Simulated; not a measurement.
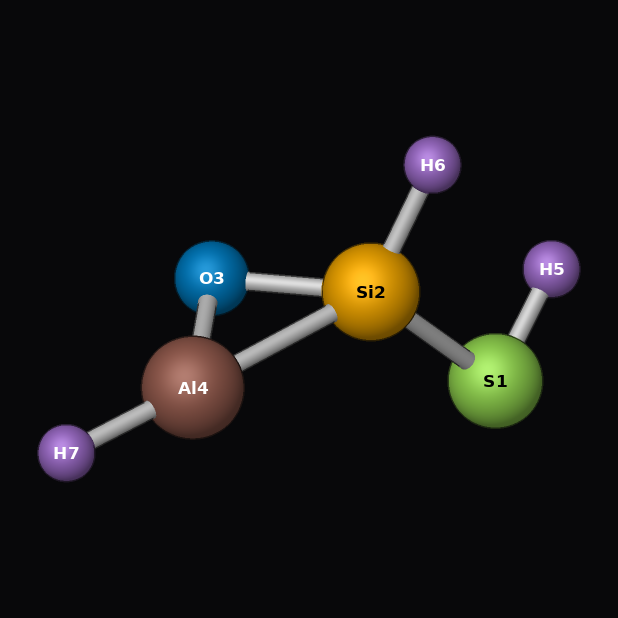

The questions are on Mulliken charges. Computed geometry: PBE0-D4/def2-TZVP optimisation. No frequency run is at hand to confirm it as a minimum. Method: RKS PBE0-D4/def2-TZVP.

Question: Which atom carries the highest charge (most positive or least negative)?

Answer: Si2, Al4 (0.30 e).

Question: And the lowest?

Answer: O3 (−0.40 e).

List the Mulliken charges.

```
atom  value (e)
  S1      −0.31
 Si2       0.30
  O3      −0.40
 Al4       0.30
  H5       0.17
  H6      −0.02
  H7      −0.06
```

Mulliken values depend strongly on the basis set and can even reverse the polarity of a bond.

Cost: the PBE0-D4/def2-TZVP relaxation behind this (7 atoms in its input) took 61 s of wall time on 2 threads of Arm Neoverse V2. The host was shared with other jobs. The program was a development build.
